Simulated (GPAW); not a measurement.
# 1T-TaS2 monolayer: work function by functional and basis

How far do functional and basis move the work function of 1T-TaS2 monolayer?

Calculated with GPAW 26.7.0; GPAW, PAW setups; layer in a repeated cell with vacuum, relaxation of atoms and in-plane cell, in the first sound run; inputs show where later runs differ.

## Step 1: The structure

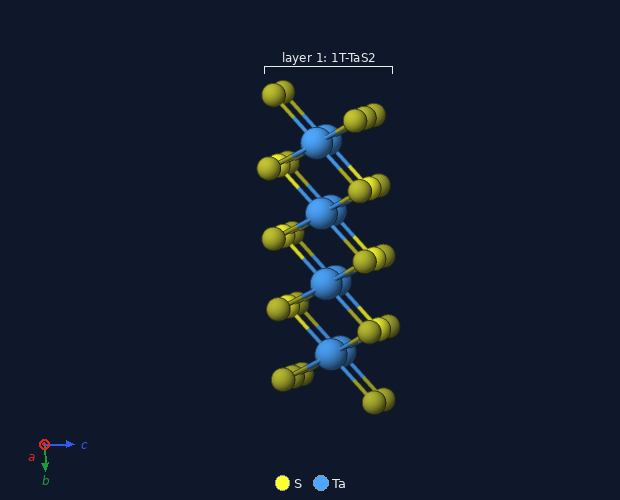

The cell as given, from the side, with the c axis across the page (sulfur yellow, tantalum blue). 1×3×1 cells are drawn. Some periodic images of atoms are drawn too.

The cell holds 3 atoms: 2 S and 1 Ta. Cell: a = 3.340 Å, b = 3.340 Å, c = 17.488 Å, α = 90.0°, β = 90.0°, γ = 120.0°. Vacuum lies along c.

## Step 2: Relaxing the atoms

Forces are removed first; all later runs use this geometry.

Input file run.py:

```python
import json
import numpy as np
from ase import Atoms
from ase.filters import FrechetCellFilter
from ase.optimize import BFGS
from gpaw import GPAW, PW

slab = Atoms(
    ['S', 'Ta', 'S'],
    positions=[
        [1.67000, 0.96417, 7.00000],
        [0.00000, 0.00000, 8.74398],
        [-0.00000, 1.92835, 10.48796]],
    cell=[[3.34, 0.0, 0.0], [-1.67, 2.89252, 0.0], [0.0, 0.0, 17.488]],
    pbc=[True, True, True])

slab.calc = GPAW(mode=PW(600), xc='PBE', kpts={'size': (9, 9, 1), 'gamma': True},
                 occupations={'name': 'fermi-dirac', 'width': 0.05}, nbands='160%',
                 convergence={'density': 1e-05}, maxiter=200,
                 symmetry={'tolerance': 1e-3}, txt='slab.txt')
result = {}
# The in-plane cell is free; stress needs a cell that repeats along all three vectors
path = []
opt = BFGS(FrechetCellFilter(slab, mask=[1, 1, 0, 0, 0, 1]), maxstep=0.2)
opt.attach(lambda: path.append((slab.get_potential_energy(), slab.positions.tolist(), slab.get_forces().tolist())))
result['relaxed'] = bool(opt.run(fmax=0.02, steps=45))
result['path'] = path
result['cell'] = slab.cell.tolist()
print('in-plane lattice', slab.cell.cellpar().round(4)[[0, 1, 5]])
energy = slab.get_potential_energy()
fermi = slab.calc.get_fermi_level()
v = slab.calc.get_electrostatic_potential().mean((0, 1)) - fermi
n = slab.calc.get_pseudo_density().mean((0, 1))
L = slab.cell[2, 2]
z = np.arange(len(v)) * L / len(v)
low, high = slab.positions[:, 2].min(), slab.positions[:, 2].max()
below, above = np.interp([low - 4.8, high + 4.8], z, v)
slopes = [np.interp(x, z, np.gradient(v, z)) for x in (low - 4.8, high + 4.8)]
eps = np.array([[slab.calc.get_eigenvalues(k, s) for k in range(len(slab.calc.get_ibz_k_points()))]
                for s in range(slab.calc.get_number_of_spins())]) - fermi
top, bottom = eps[eps < 0].max(), eps[eps > 0].min()
dipole = slab.get_dipole_moment()[2]
print(f'energy {energy:.4f} eV, Fermi level {fermi:.4f} eV, dipole {dipole:.5f} e A')
print(f'potential 4.8 A off the faces, from the Fermi level: lower {below:.4f} eV, upper {above:.4f} eV')
print(f'slope of the potential there: lower {slopes[0]:.5f}, upper {slopes[1]:.5f} eV/A')
print(f'nearest levels on the mesh: {top:.4f} and {bottom:.4f} eV')
print('magnetic moment', round(slab.get_magnetic_moment(), 3))
result.update(energy=energy, fermi=fermi, dipole=dipole, below=below, above=above, slopes=slopes, edges=[top, bottom],
              z=z.tolist(), v=v.tolist(), n=n.tolist(), positions=slab.positions.tolist(),
              forces=slab.get_forces(apply_constraint=False).tolist(), moments=slab.get_magnetic_moments().tolist())
json.dump(result, open('result.json', 'w'))
```

Launch:

```bash
> OMP_NUM_THREADS=1 OPENBLAS_NUM_THREADS=1 python run.py
```

Log:

```text
Step          Energy          fmax
BFGS:    0      -20.653284        2.461118
BFGS:    1      -20.826559        2.061260
BFGS:    2      -21.092657        1.040402
BFGS:    3      -21.133682        0.482119
BFGS:    4      -21.143784        0.436930
BFGS:    5      -21.178588        0.035390
BFGS:    6      -21.178786        0.002466
in-plane lattice [  3.3794   3.3794 120.    ]
energy -21.1720 eV, Fermi level -0.8193 eV, dipole -0.00041 e A
potential 4.8 A off the faces, from the Fermi level: lower 5.1579 eV, upper 5.1599 eV
slope of the potential there: lower -0.00046, upper -0.00038 eV/A
nearest levels on the mesh: -0.1928 and 0.0278 eV
magnetic moment 0.0
```

The job ended after 2.7 min (1 thread of Arm Neoverse V1, shared host; peak memory 0.29 GiB).

Numbers from this step:

| Property | Result |
| --- | --- |
| dipole along the normal | -4.06e-4 e·Å |
| levels nearest the Fermi level on the mesh | -0.1928, 0.02775 eV from the Fermi level |

The electrostatic potential energy of an electron (without an applied field's), less the Fermi level, planar mean by z:

```
z (Å)  electrostatic potential energy of an electron (without an applied field's), less the Fermi level, planar mean (eV)
    0                                                                                                                5.16
    1                                                                                                                5.16
    2                                                                                                                5.16
    3                                                                                                                5.16
    4                                                                                                                5.16
    5                                                                                                                5.12
    6                                                                                                                4.18
    7                                                                                                               -12.5
    8                                                                                                               -7.33
    9                                                                                                               -17.7
   10                                                                                                               -11.9
   11                                                                                                               0.598
   12                                                                                                                4.97
   13                                                                                                                5.15
   14                                                                                                                5.16
   15                                                                                                                5.16
   16                                                                                                                5.16
   17                                                                                                                5.16
```

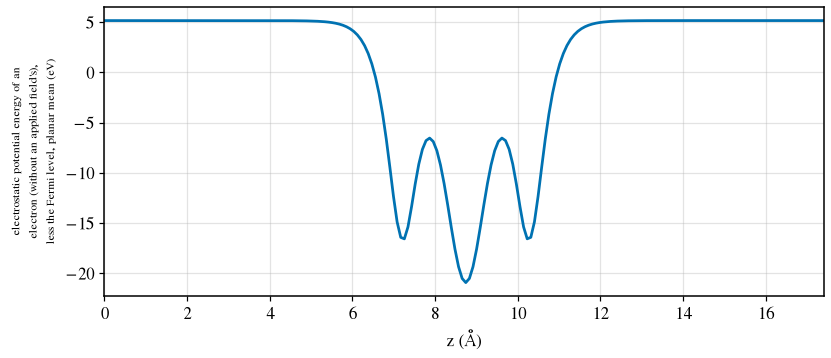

Electrostatic potential energy of an electron (without an applied field's), less the Fermi level, planar mean against z.

The pseudo valence density, planar mean by z:

```
z (Å)  pseudo valence density, planar mean (e/Å³)
    4                                      9.5e-5
    6                                      0.0569
    8                                       0.472
   10                                       0.456
   12                                      0.0110
   14                                      2.0e-5
```

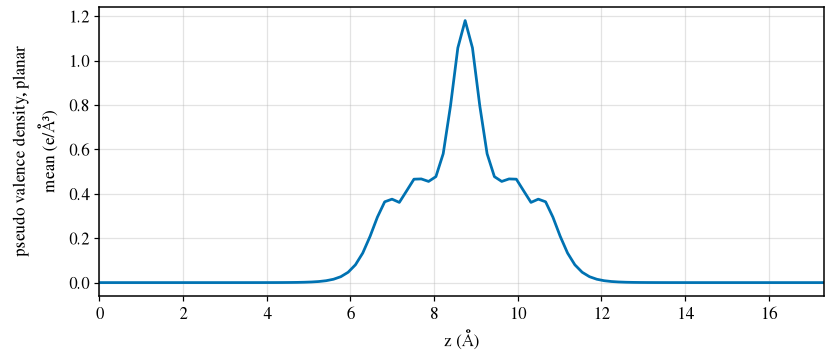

Pseudo valence density, planar mean against z.

The relaxation lowered the energy of the cell by 0.528 eV (energies extrapolated to zero smearing; the optimiser's log prints free energies). The largest force left on a free atom is 8.6e-4 eV/Å.

## Step 3: The slab's potential

With the geometry fixed, the planar mean of the potential gives the vacuum level on each side.

This step: GPAW, PAW setups; slab in vacuum (GPAW 26.7.0).

The cell differs from the one that the last finished run ended in (c 17.488 → 17.072 Å).

Edit run.py of step 2 so:

```diff
@@ -3,4 +3,2 @@
 from ase import Atoms
-from ase.filters import FrechetCellFilter
-from ase.optimize import BFGS
 from gpaw import GPAW, PW
@@ -10,21 +8,14 @@
     positions=[
-        [1.67000, 0.96417, 7.00000],
-        [0.00000, 0.00000, 8.74398],
-        [-0.00000, 1.92835, 10.48796]],
-    cell=[[3.34, 0.0, 0.0], [-1.67, 2.89252, 0.0], [0.0, 0.0, 17.488]],
-    pbc=[True, True, True])
+        [1.68968, 0.97553, 7.00000],
+        [0.00000, -0.00000, 8.53586],
+        [-0.00000, 1.95107, 10.07171]],
+    cell=[[3.37936, 0.0, 0.0], [-1.68968, 2.92661, 0.0], [0.0, 0.0, 17.0717]],
+    pbc=[True, True, False])
 
-slab.calc = GPAW(mode=PW(600), xc='PBE', kpts={'size': (9, 9, 1), 'gamma': True},
+slab.calc = GPAW(mode=PW(400), xc='PBE', kpts={'size': (9, 9, 1), 'gamma': True},
                  occupations={'name': 'fermi-dirac', 'width': 0.05}, nbands='160%',
                  convergence={'density': 1e-05}, maxiter=200,
+                 poissonsolver={'dipolelayer': 'xy'},
                  symmetry={'tolerance': 1e-3}, txt='slab.txt')
 result = {}
-# The in-plane cell is free; stress needs a cell that repeats along all three vectors
-path = []
-opt = BFGS(FrechetCellFilter(slab, mask=[1, 1, 0, 0, 0, 1]), maxstep=0.2)
-opt.attach(lambda: path.append((slab.get_potential_energy(), slab.positions.tolist(), slab.get_forces().tolist())))
-result['relaxed'] = bool(opt.run(fmax=0.02, steps=45))
-result['path'] = path
-result['cell'] = slab.cell.tolist()
-print('in-plane lattice', slab.cell.cellpar().round(4)[[0, 1, 5]])
 energy = slab.get_potential_energy()
```

Log:

```text
energy -21.1411 eV, Fermi level -0.7145 eV, dipole 0.00013 e A
potential 4.8 A off the faces, from the Fermi level: lower 5.1617 eV, upper 5.1592 eV
slope of the potential there: lower -0.00006, upper 0.00006 eV/A
nearest levels on the mesh: -0.1929 and 0.0277 eV
magnetic moment 0.0
```

Wall time 16 s (1 thread); peak memory 0.17 GiB.

This step gave:

```yaml
dipole_along_the_normal: 1.29e-4 e·Å
levels_nearest_the_fermi_level_on_the_mesh: -0.1929, 0.02774 eV from the Fermi level
upper_work_function: 5.159 eV
lower_work_function: 5.162 eV
```

Electrostatic potential energy of an electron (without an applied field's), less the Fermi level, planar mean against z:

```
z (Å)  electrostatic potential energy of an electron (without an applied field's), less the Fermi level, planar mean (eV)
    0                                                                                                                5.16
    1                                                                                                                5.16
    2                                                                                                                5.16
    3                                                                                                                5.16
    4                                                                                                                5.16
    5                                                                                                                5.08
    6                                                                                                                3.26
    7                                                                                                               -16.4
    8                                                                                                               -10.8
    9                                                                                                               -12.6
   10                                                                                                               -16.2
   11                                                                                                                2.78
   12                                                                                                                5.06
   13                                                                                                                5.15
   14                                                                                                                5.16
   15                                                                                                                5.16
   16                                                                                                                5.16
```

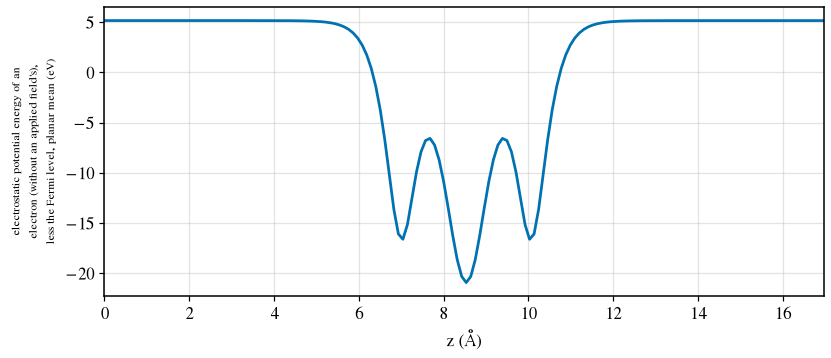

Electrostatic potential energy of an electron (without an applied field's), less the Fermi level, planar mean against z.

Pseudo valence density, planar mean against z:

```
z (Å)  pseudo valence density, planar mean (e/Å³)
    3                                      8.2e-6
    4                                      1.9e-4
    5                                     0.00454
    6                                       0.106
    7                                       0.375
    8                                       0.592
    9                                       0.656
   10                                       0.388
   11                                       0.132
   12                                     0.00561
   13                                      2.3e-4
   14                                      1.1e-5
```

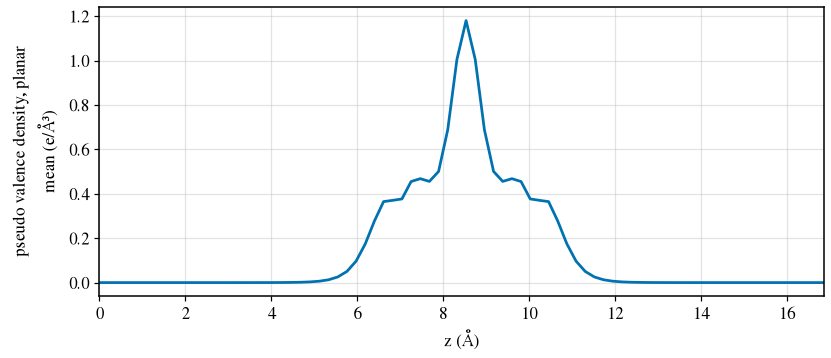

Pseudo valence density, planar mean, plotted against z.

The potential is flat to 6.0e-5 eV/Å where it is read, so the vacuum is wide enough.

## Step 4: Self-consistent run: xc = "revPBE"

The same geometry under revPBE, to see how far the functional moves the levels against the vacuum.

Edit run.py of step 3 so:

```diff
@@ -14,3 +14,3 @@
 
-slab.calc = GPAW(mode=PW(400), xc='PBE', kpts={'size': (9, 9, 1), 'gamma': True},
+slab.calc = GPAW(mode=PW(400), xc='revPBE', kpts={'size': (9, 9, 1), 'gamma': True},
                  occupations={'name': 'fermi-dirac', 'width': 0.05}, nbands='160%',
```

Log:

```text
energy -20.2091 eV, Fermi level -0.6251 eV, dipole 0.00013 e A
potential 4.8 A off the faces, from the Fermi level: lower 5.0647 eV, upper 5.0622 eV
slope of the potential there: lower -0.00006, upper 0.00006 eV/A
nearest levels on the mesh: -0.1963 and 0.0279 eV
magnetic moment 0.0
```

Wall time 14 s (1 thread); peak memory 0.17 GiB.

Numbers from this step:

| Item | Value |
| --- | --- |
| levels nearest the Fermi level on the mesh | -0.1963, 0.02790 eV from the Fermi level |
| upper work function | 5.062 eV |
| lower work function | 5.065 eV |

The electrostatic potential energy of an electron (without an applied field's), less the Fermi level, planar mean by z:

```
z (Å)  electrostatic potential energy of an electron (without an applied field's), less the Fermi level, planar mean (eV)
    0                                                                                                                5.06
    1                                                                                                                5.06
    2                                                                                                                5.06
    3                                                                                                                5.06
    4                                                                                                                5.06
    5                                                                                                                4.99
    6                                                                                                                3.18
    7                                                                                                               -16.5
    8                                                                                                               -10.9
    9                                                                                                               -12.6
   10                                                                                                               -16.3
   11                                                                                                                2.71
   12                                                                                                                4.96
   13                                                                                                                5.06
   14                                                                                                                5.06
   15                                                                                                                5.06
   16                                                                                                                5.06
```

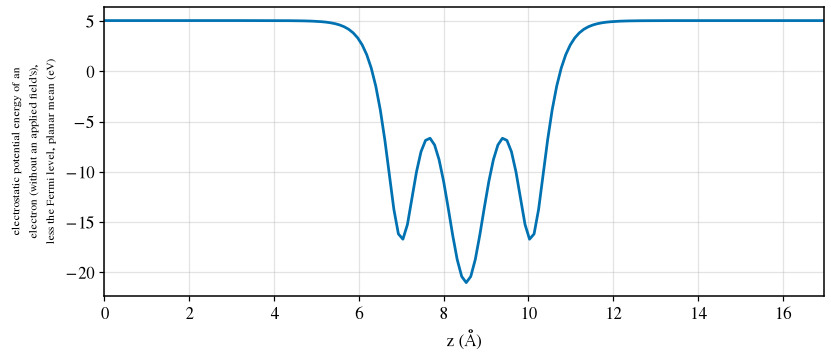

Electrostatic potential energy of an electron (without an applied field's), less the Fermi level, planar mean, plotted against z.

Pseudo valence density, planar mean against z:

```
z (Å)  pseudo valence density, planar mean (e/Å³)
    3                                      8.7e-6
    4                                      1.9e-4
    5                                     0.00445
    6                                       0.106
    7                                       0.375
    8                                       0.592
    9                                       0.655
   10                                       0.387
   11                                       0.132
   12                                     0.00549
   13                                      2.3e-4
   14                                      1.1e-5
```

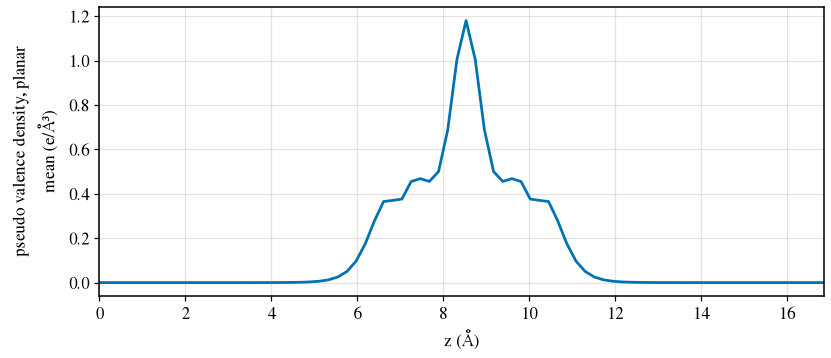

Pseudo valence density, planar mean against z.

Force by atom:

```
atom  x (eV/Å)  y (eV/Å)  z (eV/Å)   size
  S1     0.000     0.000    -0.163  0.163
 Ta2     0.000     0.000     0.000  0.000
  S3     0.000     0.000     0.163  0.163
```

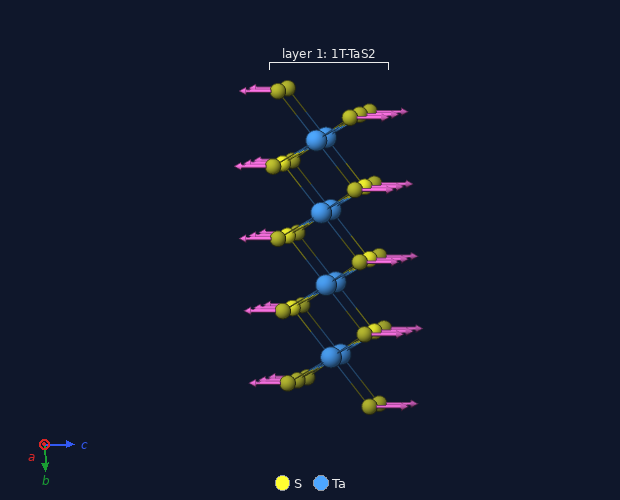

Force as arrows, the longest 0.163 eV/Å. 1×3×1 cells are drawn. Some periodic images of atoms are drawn too.

The upper face's work function is 5.062 eV, against 5.159 eV in the first plane-wave PBE run at this geometry.

## Step 5: Self-consistent run: xc = "vdW-DF2"

The same geometry under vdW-DF2, to see how far the functional moves the levels against the vacuum (the van der Waals functionals take revPBE setups).

Edit run.py of step 4 so:

```diff
@@ -14,3 +14,3 @@
 
-slab.calc = GPAW(mode=PW(400), xc='revPBE', kpts={'size': (9, 9, 1), 'gamma': True},
+slab.calc = GPAW(mode=PW(400), xc='vdW-DF2', kpts={'size': (9, 9, 1), 'gamma': True},
                  occupations={'name': 'fermi-dirac', 'width': 0.05}, nbands='160%',
```

Log:

```text
energy -222.5546 eV, Fermi level -0.9135 eV, dipole 0.00013 e A
potential 4.8 A off the faces, from the Fermi level: lower 5.4899 eV, upper 5.4874 eV
slope of the potential there: lower -0.00009, upper 0.00009 eV/A
nearest levels on the mesh: -0.1847 and 0.0283 eV
magnetic moment 0.0
```

The job ended after 23 s (1 thread; peak memory 0.28 GiB).

Numbers from this step:

| Property | Result |
| --- | --- |
| levels nearest the Fermi level on the mesh | -0.1847, 0.02835 eV from the Fermi level |
| upper work function | 5.487 eV |
| lower work function | 5.490 eV |

The electrostatic potential energy of an electron (without an applied field's), less the Fermi level, planar mean by z:

```
z (Å)  electrostatic potential energy of an electron (without an applied field's), less the Fermi level, planar mean (eV)
    0                                                                                                                5.49
    2                                                                                                                5.49
    4                                                                                                                5.49
    6                                                                                                                3.44
    8                                                                                                               -11.1
   10                                                                                                               -16.2
   12                                                                                                                5.37
   14                                                                                                                5.49
   16                                                                                                                5.49
```

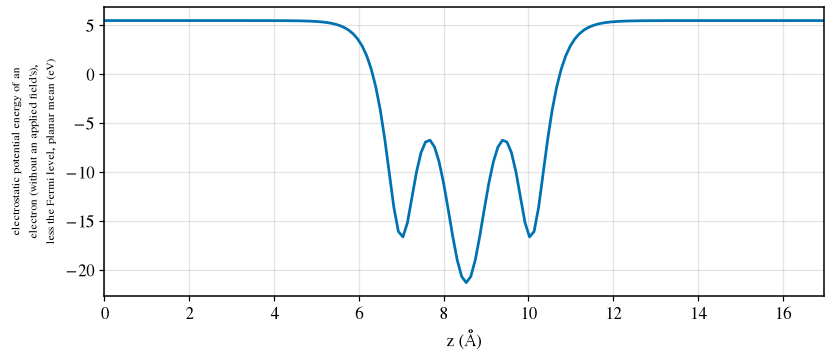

Electrostatic potential energy of an electron (without an applied field's), less the Fermi level, planar mean, plotted against z.

The upper face's work function is 5.487 eV, against 5.159 eV in the first plane-wave PBE run at this geometry.

(Continued in part 2 of 2.)

[Logs are printed without paths, hosts, clocks, repeated set-up lines and the standing remarks that a program may print on its own settings, such as how far it seeks lower states.]

[Hosts, paths, dates, database ids (printed as entryN), source tags and the programs' standing remarks are cut or masked in the printed files.]
